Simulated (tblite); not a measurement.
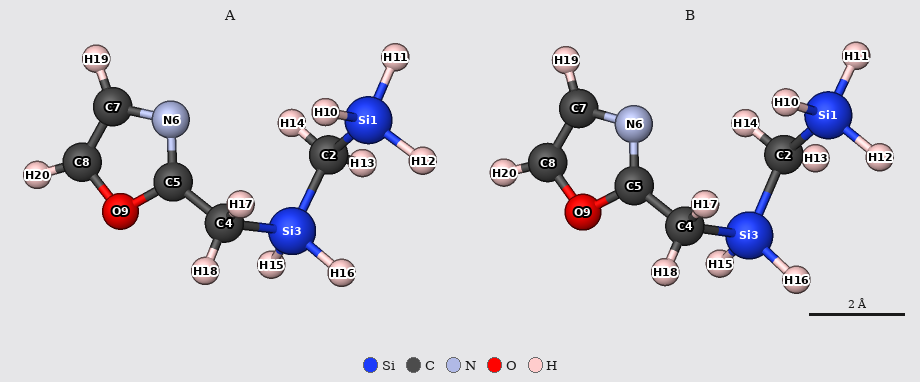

Two geometries of C$_{5}$H$_{11}$NOSi$_{2}$, drawn at one scale. One is the start of a relaxation, the other its converged end. Style: ball-and-stick. Shown at a tilt.

Level of theory: GFN2-xTB geometry optimisation, gas phase (tblite). 

### Which of the two is the end point?

Structure B is the relaxed one. The largest move after the best rigid fit is that of H15, 0.25 Å. By element the largest moves are H 0.25 Å, Si 0.14 Å, C 0.14 Å, N 0.12 Å, O 0.05 Å. Near-neighbour distances that change, for instance: Si1–C2 1.827 → 1.904 Å, Si3–C4 1.862 → 1.920 Å, C2–Si3 1.857 → 1.892 Å, C5–O9 1.372 → 1.347 Å. Bond angles that change, for instance: Si1–C2–Si3 108.3° → 115.8°, C2–Si3–C4 114.7° → 108.6°, H15–Si3–H16 104.7° → 109.1°. The energy falls by 6.96 kcal/mol in 77 geometry steps. Cost: 0.5 s on 1 thread of AMD EPYC 9B45 (shared host).
